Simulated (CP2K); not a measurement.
# C4H8Cu (Cu(C2H4)2): IPEA1-xTB

Aim: the vertical ionisation energy of C4H8Cu (Cu(C2H4)2) at IPEA1-xTB, from 2 runs. 

The results are computed with CP2K 2026.2.

4 further runs of the same task are left out: 4 set aside as unsound or not needed.

**1. The system as given**

C4H8Cu has 13 atoms, charge 0, and is taken as a doublet. As SMILES, `[CH2]1=[CH2]->[Cu]<-12<-[CH2]=[CH2]->2`. Geometry: a GFN2-xTB relaxation, a rough one for these elements and not checked as a minimum. This is one conformer, not always the lowest.

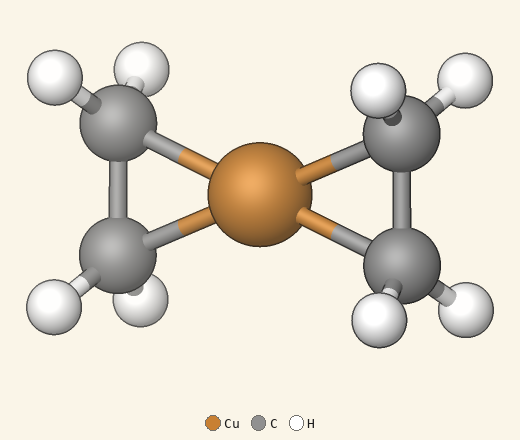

The structure, seen from a chosen angle (copper orange, carbon grey, hydrogen white).

**2. Energy and gradient at IPEA1-xTB**

Contents of mol.inp:

```
&GLOBAL
  PROJECT_NAME mol
  RUN_TYPE ENERGY_FORCE
  PRINT_LEVEL MEDIUM
&END GLOBAL

&FORCE_EVAL
  METHOD QS
  &DFT
    MULTIPLICITY 2
    UKS T
    &QS
      METHOD XTB
      EPS_DEFAULT 1.0E-10
      &XTB
        GFN_TYPE TBLITE
        &TBLITE
          METHOD IPEA1
        &END TBLITE
        CHECK_ATOMIC_CHARGES F
      &END XTB
    &END QS
    &POISSON
      PERIODIC NONE
      POISSON_SOLVER ANALYTIC
    &END POISSON
    # SCF settings
    &SCF
      SCF_GUESS ATOMIC
      EPS_SCF 1.0E-07
      MAX_SCF 150
      ADDED_MOS 2
      &DIAGONALIZATION
        ALGORITHM STANDARD
      &END DIAGONALIZATION
      &MIXING
        METHOD DIRECT_P_MIXING
        ALPHA 0.4
      &END MIXING
      &SMEAR ON
        METHOD FERMI_DIRAC
        ELECTRONIC_TEMPERATURE [K] 300
      &END SMEAR
    &END SCF
    # extra output
    &PRINT
      &MOMENTS
        PERIODIC F
        REFERENCE COM
        MAX_MOMENT 1
      &END MOMENTS
      &MO ON
        ENERGIES T
        OCCUPATION_NUMBERS T
        NDIGITS 6
        &EACH
          QS_SCF 0
        &END EACH
        ADD_LAST NUMERIC
      &END MO
      &HIRSHFELD OFF
      &END HIRSHFELD
    &END PRINT
  &END DFT
  &SUBSYS
    # vacuum box
    &CELL
      ABC 10.2 10.7 12
      PERIODIC NONE
    &END CELL
    &COORD
      UNIT bohr
      Cu    -0.0013795    -0.0032314    -0.0000567
      C      0.2188681     1.3232240     3.3375587
      C     -0.2228365    -1.3103172     3.3441349
      H      2.0780940     2.0193991     3.8131839
      H     -1.3124337     2.5873374     3.8107272
      H     -2.0810042    -2.0050939     3.8259773
      H      1.3105251    -2.5707078     3.8229726
      C     -0.2350441    -1.3206351    -3.3384847
      C      0.2381622     1.3076527    -3.3428121
      H      1.2799115    -2.6030410    -3.8154704
      H     -2.1034541    -1.9917335    -3.8160373
      H     -1.2765667     2.5888492    -3.8239742
      H      2.1071391     1.9782976    -3.8176814
    &END COORD
    &TOPOLOGY
      &CENTER_COORDINATES
      &END CENTER_COORDINATES
    &END TOPOLOGY
  &END SUBSYS
  # extra output
  &PRINT
    &FORCES ON
    &END FORCES
  &END PRINT
&END FORCE_EVAL
```

On the command line:

```bash
$ OMP_NUM_THREADS=1 cp2k.psmp mol.inp > mol.out
```

Output (excerpt; [...] marks lines left out):

```text
CP2K| version string:                                       CP2K version 2026.2
[...]
 GLOBAL| Method name                                                        CP2K
[...]
 GLOBAL| Run type                                                   ENERGY_FORCE
[...]
                             - Atoms:                                         13
[...]
                             - Spherical basis functions:                     45
[...]
 Number of electrons:                                                         18
[...]
  *** SCF run converged in    13 steps ***
[...]
  Fermi energy:                                                -0.28828526736241
[...]
 TB_DIPOLE| Moment [Debye]         -0.00037073      -0.00075194       0.00058763
 TB_DIPOLE| Derivative [a.u.]       0.00000000       0.00000000       0.00000000
[...]
 ENERGY| Total FORCE_EVAL ( QS ) energy [hartree]            -18.516117559526595
 FORCES| Atomic forces [hartree/bohr]
 FORCES|   Atom     x               y               z               |f|
 FORCES|      1 -6.01634658E-05 -4.89131330E-05  6.89230368E-05   1.03742577E-04
 FORCES|      2  2.36969481E-03  1.34735468E-02  1.71303379E-02   2.19226001E-02
 FORCES|      3 -2.18936115E-03 -1.34969104E-02  1.73999289E-02   2.21295598E-02
 FORCES|      4  3.03112888E-03  3.44923655E-03  1.10280893E-02   1.19458666E-02
 FORCES|      5 -1.82672523E-03  4.36222847E-03  1.10136940E-02   1.19861344E-02
 FORCES|      6 -2.99312242E-03 -3.36313235E-03  1.10163114E-02   1.19007798E-02
 FORCES|      7  1.62392917E-03 -4.21130408E-03  1.09986450E-02   1.18887518E-02
 FORCES|      8 -2.55087631E-03 -1.34433457E-02 -1.74972729E-02   2.22122730E-02
 FORCES|      9  2.44194791E-03  1.33494274E-02 -1.71315316E-02   2.18554272E-02
 FORCES|     10  1.73399550E-03 -4.28274006E-03 -1.10161522E-02   1.19458868E-02
 FORCES|     11 -2.92390042E-03 -3.42918045E-03 -1.09625728E-02   1.18526990E-02
 FORCES|     12 -1.67635890E-03  4.23150380E-03 -1.10414660E-02   1.19427708E-02
 FORCES|     13  3.01981161E-03  3.40958309E-03 -1.10069340E-02   1.19120576E-02
[...]
```

Wall time 0.24 s (1 thread of Arm Neoverse V2, shared host).

**3. The singlet cation, same level**

Contents of calc.inp:

```
&GLOBAL
 PROJECT_NAME calc
 RUN_TYPE ENERGY_FORCE
 PRINT_LEVEL MEDIUM
&END GLOBAL
&FORCE_EVAL
 METHOD QUICKSTEP
 &DFT
  CHARGE 1
  &QS
   METHOD XTB
   EPS_DEFAULT 1.0E-10
   &XTB
    GFN_TYPE TBLITE
    &TBLITE
     METHOD IPEA1
    &END TBLITE
    CHECK_ATOMIC_CHARGES F
   &END XTB
  &END QS
  ! isolated system
  &POISSON
   PERIODIC NONE
   POISSON_SOLVER ANALYTIC
  &END POISSON
  &SCF
   SCF_GUESS ATOMIC
   EPS_SCF 1.0E-07
   MAX_SCF 150
   ADDED_MOS 8
   &DIAGONALIZATION
    ALGORITHM STANDARD
   &END DIAGONALIZATION
   &MIXING
    METHOD DIRECT_P_MIXING
    ALPHA 0.4
   &END MIXING
   &SMEAR ON
    METHOD FERMI_DIRAC
    ELECTRONIC_TEMPERATURE [K] 300
   &END SMEAR
  &END SCF
  ! extra output
  &PRINT
   &MOMENTS
    PERIODIC F
    REFERENCE COM
    MAX_MOMENT 1
   &END MOMENTS
   &MO ON
    ENERGIES T
    OCCUPATION_NUMBERS T
    NDIGITS 6
    &EACH
     QS_SCF 0
    &END EACH
    ADD_LAST NUMERIC
   &END MO
   &HIRSHFELD OFF
   &END HIRSHFELD
  &END PRINT
 &END DFT
 &SUBSYS
  &CELL
   ABC 10.2 10.7 12
   PERIODIC NONE
  &END CELL
  &COORD
   UNIT bohr
   Cu    -0.0013795    -0.0032314    -0.0000567
   C      0.2188681     1.3232240     3.3375587
   C     -0.2228365    -1.3103172     3.3441349
   H      2.0780940     2.0193991     3.8131839
   H     -1.3124337     2.5873374     3.8107272
   H     -2.0810042    -2.0050939     3.8259773
   H      1.3105251    -2.5707078     3.8229726
   C     -0.2350441    -1.3206351    -3.3384847
   C      0.2381622     1.3076527    -3.3428121
   H      1.2799115    -2.6030410    -3.8154704
   H     -2.1034541    -1.9917335    -3.8160373
   H     -1.2765667     2.5888492    -3.8239742
   H      2.1071391     1.9782976    -3.8176814
  &END COORD
  &TOPOLOGY
   &CENTER_COORDINATES
   &END CENTER_COORDINATES
  &END TOPOLOGY
 &END SUBSYS
 ! extra output
 &PRINT
  &FORCES ON
  &END FORCES
 &END PRINT
&END FORCE_EVAL
```

On the command line:

```bash
$ OMP_NUM_THREADS=1 cp2k.psmp -i calc.inp > calc.out 2>&1
```

Output (excerpt; [...] marks lines left out):

```text
CP2K| version string:                                       CP2K version 2026.2
[...]
 GLOBAL| Method name                                                        CP2K
[...]
 GLOBAL| Run type                                                   ENERGY_FORCE
[...]
                             - Atoms:                                         13
[...]
                             - Spherical basis functions:                     45
[...]
 Number of electrons:                                                         34
[...]
  *** SCF run converged in    11 steps ***
[...]
  Fermi energy:                                                -0.49335321641066
[...]
 TB_DIPOLE| Moment [Debye]          0.00055106      -0.00007504       0.00032184
 TB_DIPOLE| Derivative [a.u.]       0.00000000       0.00000000       0.00000000
[...]
 ENERGY| Total FORCE_EVAL ( QS ) energy [hartree]            -18.139720332962899
 FORCES| Atomic forces [hartree/bohr]
 FORCES|   Atom     x               y               z               |f|
 FORCES|      1 -1.09543727E-04 -4.13173398E-04  4.97032821E-05   4.30328364E-04
 FORCES|      2 -5.43391155E-03 -3.09381194E-02  3.96215007E-02   5.05624163E-02
 FORCES|      3  5.64024639E-03  3.11963719E-02  3.95945778E-02   5.07223481E-02
 FORCES|      4  5.05819058E-03  3.45564490E-03  7.98405455E-04   6.17772004E-03
 FORCES|      5 -3.68408398E-03  4.99647605E-03  9.86300477E-04   6.28570095E-03
 FORCES|      6 -5.05508567E-03 -3.41314630E-03  7.55711159E-04   6.14610105E-03
 FORCES|      7  3.50211040E-03 -4.90018572E-03  9.21498047E-04   6.09309084E-03
 FORCES|      8  5.15725713E-03  3.11896040E-02 -3.98651140E-02   5.08784435E-02
 FORCES|      9 -5.20103116E-03 -3.11650283E-02 -3.94380342E-02   5.05338328E-02
 FORCES|     10  3.65923272E-03 -4.98714420E-03 -7.38888116E-04   6.22957037E-03
 FORCES|     11 -4.92723893E-03 -3.40342425E-03 -8.86257787E-04   6.05362973E-03
 FORCES|     12 -3.58462469E-03  4.96093982E-03 -8.21691396E-04   6.17540564E-03
 FORCES|     13  4.97848250E-03  3.42118483E-03 -9.77711392E-04   6.11929026E-03
[...]
```

Wall time 0.22 s (1 thread of Arm Neoverse V2, shared host).

**4. Outcome**

Level: IPEA1-xTB.

```
                                                 quantity         value
                             doublet C4H8Cu: total energy  -18.51612 Eh
doublet C4H8Cu: dipole moment (from atomic charges alone)        0.00 D
       doublet C4H8Cu: HOMO energy (highest over α and β)      -7.94 eV
        doublet C4H8Cu: LUMO energy (lowest over α and β)      -7.75 eV
                 doublet C4H8Cu: largest force on an atom    1.142 eV/Å
                             singlet cation: total energy  -18.13972 Eh
                              singlet cation: HOMO energy     -14.58 eV
                              singlet cation: LUMO energy     -12.55 eV
                            singlet cation: HOMO–LUMO gap       2.04 eV
                 singlet cation: largest force on an atom    2.616 eV/Å
       vertical ionisation energy (to the singlet cation)     10.242 eV
```

**Reading.** Removing an electron at fixed nuclei costs 10.24 eV (236 kcal/mol). The largest force (doublet C4H8Cu) is 1.14 eV/Å: the shape isn't a stationary point for this species at this level. Only the singlet of the ionised species was computed; a triplet could lie lower. No empirical shift is applied, and without it xTB methods put this difference several eV too high.
